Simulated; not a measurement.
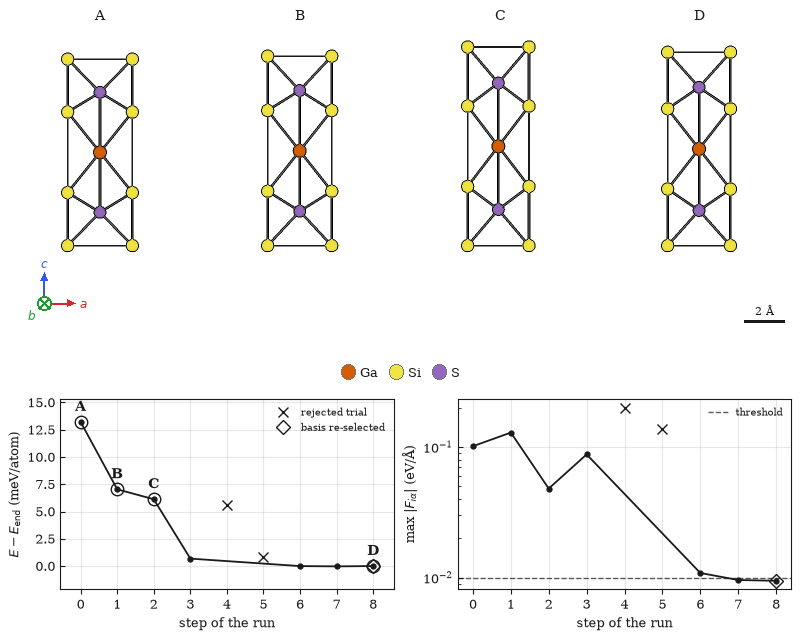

Frames of a relaxation of solid GaSi3S2 (a generated structure, set up in P4/mmm), marked on the history of the run. Style: ball-and-stick. Shown: the cell of the calculation, along the b axis.

All numbers below come from DFT PBE, scalar-relativistic, plane waves, PAW. (plane-wave cutoff 420 eV; k-point mesh 12 × 12 × 4; occupations gaussian; smearing width 0.1 eV; no spin polarisation; cell and atoms relaxed; force threshold 0.01 eV/Å; at most 80 steps)

> What happens along the run?

Over 5 accepted moves (8 points after the start) the energy falls by 13.2 meV per atom. Largest force component: 0.1 eV/Å at the start, 0.0095 eV/Å at the end. The pressure goes from −0.32 to 0.02 GPa. The line search rejected the trial steps at points 4, 5 of the run, counted from 0. At 1 point the geometry stayed and the basis and grid were re-selected for the new cell (energy shift of less than 0.05 meV per atom at most each time). The largest moves relative to the cell, 0.081 Å, are those of Si atoms. By element the largest moves are Si 0.081 Å, S 0.031 Å. Ga stays in place. The volume changes by −2.2 %, with a = b 3.298 → 3.203 Å (−2.9 %), c 9.510 → 9.860 Å (+3.7 %). Some distances before and after: Si–Si 2.702 → 2.883 Å, Ga–S 3.056 → 3.138 Å, Ga–Si 3.107 → 3.053 Å, S–Si 2.538 → 2.513 Å. Bond angles that change, for instance: S–Si–S 133.5° → 128.6°, Si–S–Si 133.5° → 128.6°. The space group stays P4/mmm (No. 123). The run took 2.4 min on 1 thread of Intel(R) Xeon(R) Platinum 8259CL CPU @ 2.50GHz (Skylake/Cascade Lake) (shared host), peak memory 0.57 GiB. Energy changes below include the shifts from bases selected anew. From step 0 to 1: Si and S atoms move most (0.03 Å), volume −0.3 %, energy −6.2 meV per atom. From step 1 to 2: Si atoms move most (0.11 Å), volume −3.8 %, energy −0.9 meV per atom. From step 2 to 8: Si atoms move most (0.05 Å), volume +2.0 %, energy −6.1 meV per atom.

```csv
step,"E − E(0), meV/atom","largest force component, eV/Å","pressure, GPa","volume, Å³/atom",note
0,0.00,0.1014,-0.32,17.240,
1,-6.18,0.1290,-0.31,17.182,
2,-7.09,0.0481,0.78,16.523,
3,-12.53,0.0878,-0.36,16.911,
4,-7.61,0.2006,0.31,16.992,rejected
5,-12.42,0.1368,0.59,16.790,rejected
6,-13.21,0.0109,-0.01,16.866,
7,-13.24,0.0096,0.02,16.856,
8,-13.21,0.0095,0.02,16.856,"same geometry, new basis"
```
